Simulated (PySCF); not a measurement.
C₃H₁₁NSi₃ (SMILES C[Si]([SiH3])([SiH3])CC#N)

Input file:

```
{"job": {"kind": "uv", "xc": "PBE0", "basis": "def2-SVPD", "nstates": 8, "ntriplets": 3}, "charge": 0, "multiplicity": 1}
C     -0.146629    -1.305485     1.676264
Si     0.032562    -0.239240     0.090168
Si     2.292720    -0.027656    -0.470434
Si    -1.512873    -0.945174    -1.515529
C     -0.559927     1.515834     0.707904
C     -0.492790     2.450819    -0.361769
N     -0.420461     3.164364    -1.255394
H     -1.171839    -1.335600     2.036669
H      0.155328    -2.329237     1.476661
H      0.474555    -0.937956     2.489199
H      3.111862     0.525670     0.615490
H      2.478229     0.837512    -1.633979
H      2.862171    -1.340237    -0.792088
H     -1.456505    -0.114597    -2.716849
H     -2.901212    -0.921986    -1.038485
H     -1.236620    -2.328582    -1.915201
H     -1.588028     1.468475     1.070466
H      0.070698     1.869393     1.525250
```

Run with:

```sh
OMP_NUM_THREADS=1 python probes_run.py task.json out
```

Geometry: GFN2-xTB.

Computed with PBE0/def2-SVPD, SCF density, gas phase in PySCF.

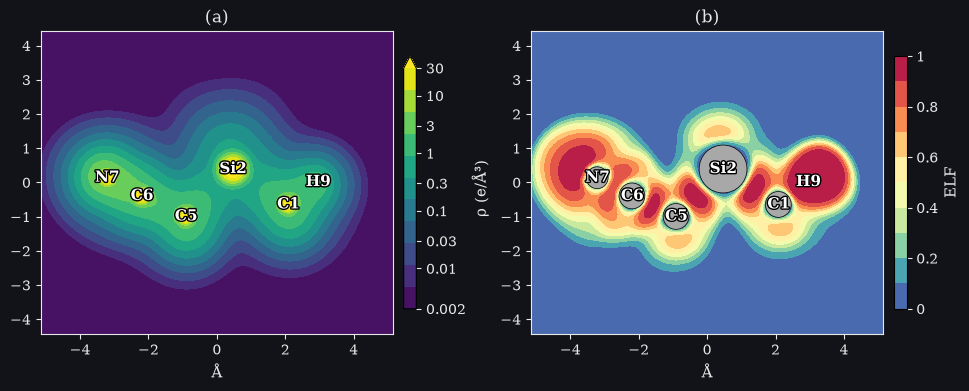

Figure 1. (a) total electron density; (b) ELF on the plane of atoms Si2, C5 and C6. Grey discs cover the atomic cores in the ELF map.

What does the map show?

Answer. The section cuts through C, Si, N and H sites. C–N (1.15 Å): the density is about 3.6 e/Å³ at the midpoint; the ELF peaks at about 0.85 between the atoms: a multiple bond. C–C (1.42 Å): the density is about 1.9 e/Å³ at the midpoint; the ELF peaks at about 0.95 between the atoms; localised, covalent bonding. C–Si (1.92 Å): ρ at the midpoint is about 0.88 e/Å³; the ELF peaks at about 0.95 between the atoms (a covalent bond). C–H (1.09 Å): the density is about 1.9 e/Å³ at the midpoint; the ELF climbs to about 1 towards the hydrogen, as it does in any bond to H: a covalent bond by its length. The ELF also peaks beside N7, away from the bonds: lone-pair regions.

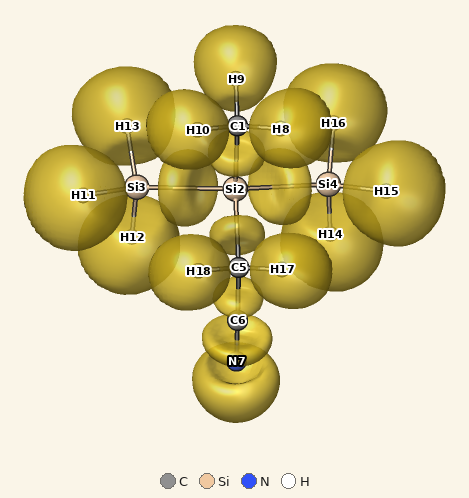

Figure 2. Isosurface of the ELF at 0.8 (yellow), seen at a tilt. Only the valence region is drawn (cores and ρ < 0.01 e/Å³ removed).

Describe the localisation domains.

Answer. The surface consists of one region between bonded C–C atoms (shared pairs), one region between bonded C–N atoms (shared pairs), two regions between bonded C–Si atoms (shared pairs), two regions between bonded Si–Si atoms (shared pairs), eleven regions around hydrogen nuclei and one lobe on N, pointing away from the bonds (lone pairs).

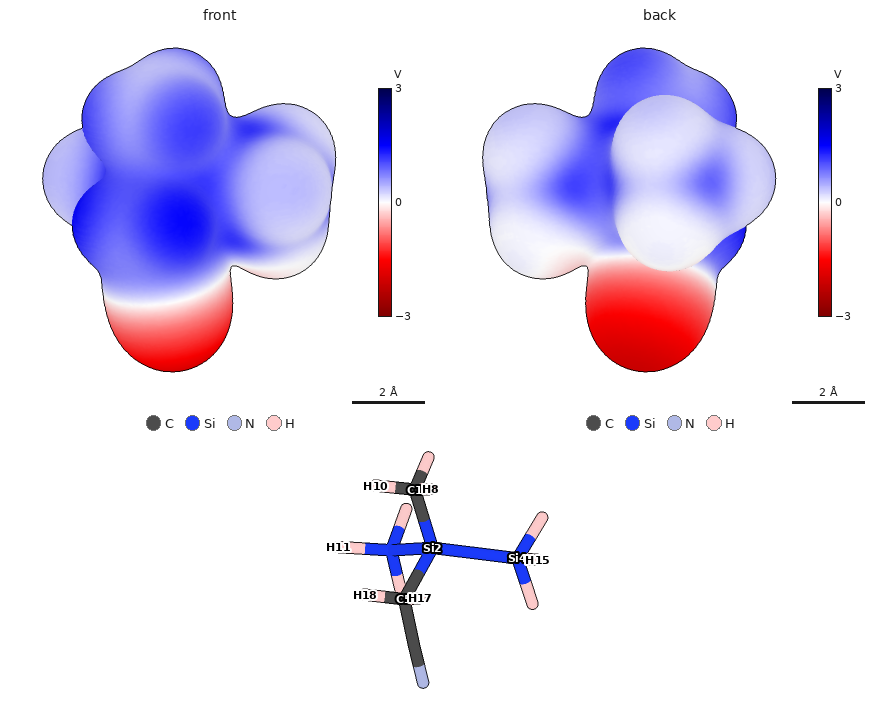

Figure 3. The electrostatic potential painted on the density surface at 0.002 e/bohr³, seen from the front and from behind; the colour scale runs from red (negative) to blue (positive). The bare structure is drawn below in the same view.

Where is the surface potential most negative and most positive?

Answer. The most negative region (about −2.0 V) lies over N7, the most positive (about +1.4 V) over H17 and H18. N7 is a likely acceptor of a hydrogen bond.

Cost: the TDDFT PBE0/def2-SVPD run behind this (18 atoms in its input) needed 61 s (wall time) on one thread of Arm Neoverse V1, with a peak memory of 0.98 GiB. The host was shared, so the time is rough.
